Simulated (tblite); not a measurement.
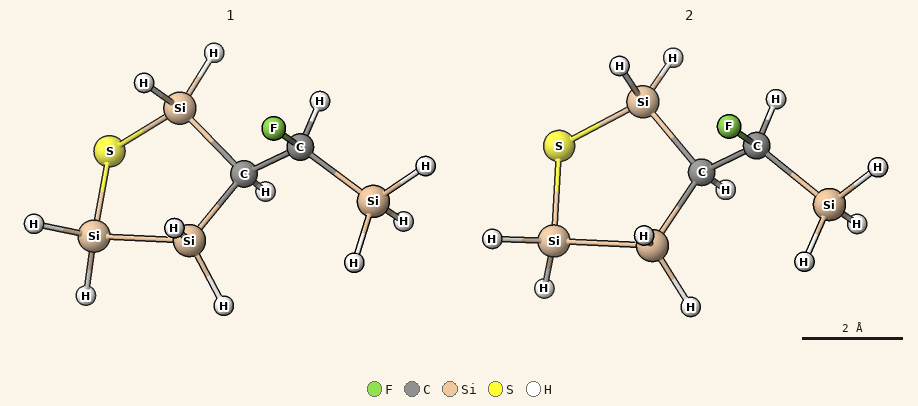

Two geometries of C$_{2}$H$_{11}$FSSi$_{4}$, drawn at one scale. One is the start of a relaxation, the other its converged end. A ball-and-stick model, seen at a tilt.

The calculation used GFN2-xTB geometry optimisation, gas phase in tblite. 

### Which one is relaxed?

Structure 2 is the relaxed one. The largest move after the best rigid fit is that of an H atom, 0.48 Å. By element the largest moves are H 0.48 Å, S 0.39 Å, Si 0.16 Å, F 0.09 Å, C 0.06 Å. Among the contacts that change: C–Si 1.860 → 1.922 Å, C–F 1.360 → 1.397 Å, H–Si 1.496 → 1.461 Å, S–Si 2.148 → 2.171 Å. Bond angles that change, for instance: Si–C–Si 101.1° → 110.4°, Si–S–Si 92.5° → 100.8°, Si–Si–H 112.4° → 117.9°. Over 80 geometry steps the energy falls by 7.45 kcal/mol. Cost: 0.87 s on 1 thread of Arm Neoverse V2 (shared host).
